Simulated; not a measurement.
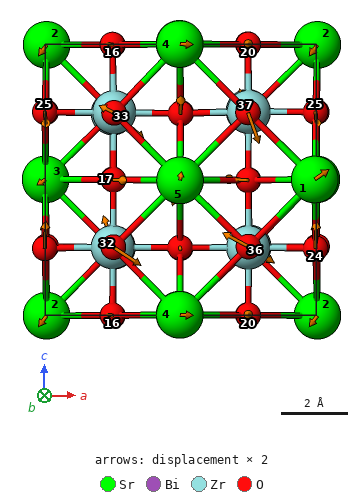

This is a relaxation of a defect cell of composition Sr6BiZr8O24. The starting structure is drawn; orange arrows show the displacements, magnified 2 times.

A ball-and-stick model of the cell of the calculation, seen along the b axis.

The calculation used DFT, PBEsol, PAW, plane waves. (plane-wave cutoff 420 eV; k-point mesh 1 × 1 × 1; mesh shifted by (0.25, 0.25, 0.25); collinear spin; atoms relaxed in a fixed cell; force threshold 0.03 eV/Å; at most 80 steps)

> Which element moves most?

Oxygen: up to 0.63 Å, against 0.42 Å for bismuth.

> What did the optimiser do to the structure, and how much energy did it gain?

After 19 geometry steps the energy has fallen by 4.350 eV per cell of the calculation. The largest force component goes from 2 to 0.012 eV/Å. The atom that moves furthest is an O atom (0.63 Å along [1 0 −1]). Largest moves by element: O 0.63 Å, Bi 0.42 Å, Sr 0.28 Å, Zr 0.09 Å. The lattice vectors keep their values. Among the contacts that change: O–Sr 2.908 → 3.667 Å, O–Sr 2.897 → 3.636 Å, Bi–O 2.914 → 2.311 Å, O–Sr 2.902 → 3.502 Å. Among the angles between lasting bonds that change: Zr–O–Zr 179.4° → 146.3°, Zr–O–Zr 179.3° → 147.3°, Zr–O–Zr 178.1° → 146.4°.

Limits of the set-up: the periodic images lie only 8.3 Å apart, so the values are limited by the cell's size.

Timing: the PBEsol relaxation behind this (39 atoms in its input) needed 88 s of wall time on 8 threads of Intel Xeon 6975P-C. Command: `dft run in.yaml --threads 8 --pin off --max-ram 13300MiB --runs-dir r --events-out ev --progress --plain`. The host was shared with other jobs. The program was a development build.
